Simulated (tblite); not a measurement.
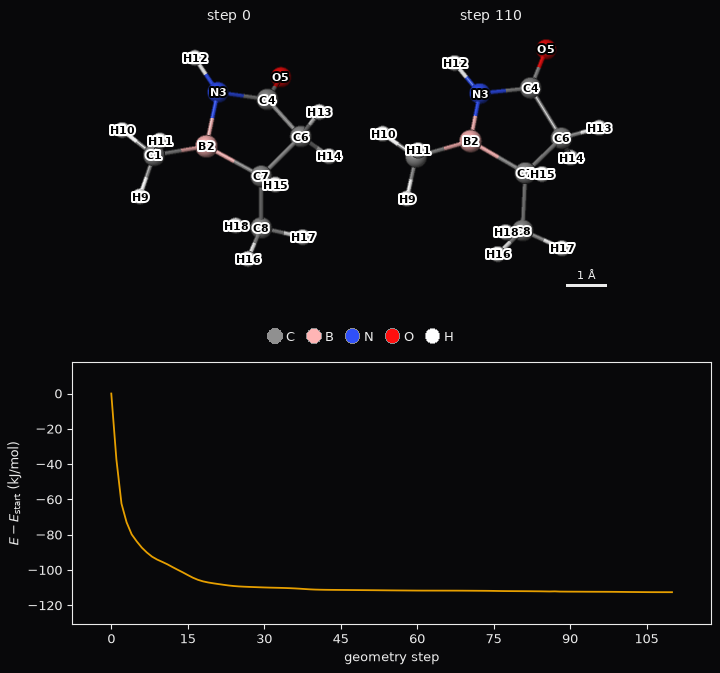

First and last geometry of a relaxation of C5H10BNO, with the history of the run. A ball-and-stick model, seen at a tilt.

These are results of GFN2-xTB geometry optimisation, gas phase (tblite), not measurements. 

What do the curves and the structures tell?

Answer. It converged. After 110 geometry steps the energy has fallen by 112.5 kJ/mol. The largest move after the best rigid fit is that of O5, 1.00 Å. By element the largest moves are O 1.00 Å, H 0.86 Å, C 0.36 Å, B 0.15 Å, N 0.04 Å. Near-neighbour distances that change, for instance: B2–N3 1.537 → 1.406 Å, C4–O5 1.268 → 1.205 Å, N3–C4 1.441 → 1.382 Å, N3–H12 1.043 → 1.011 Å. Bond angles that change, for instance: C4–N3–H12 126.3° → 116.5°, B2–N3–C4 105.1° → 114.9°, H9–C1–H11 115.0° → 106.2°. Among other motions, torsion angles change about C4–C6 by about 40°, N3–C4 by about 35°, C6–C7 by about 30°. The run took 1.1 s on 1 thread of Arm Neoverse N1, on a shared host.
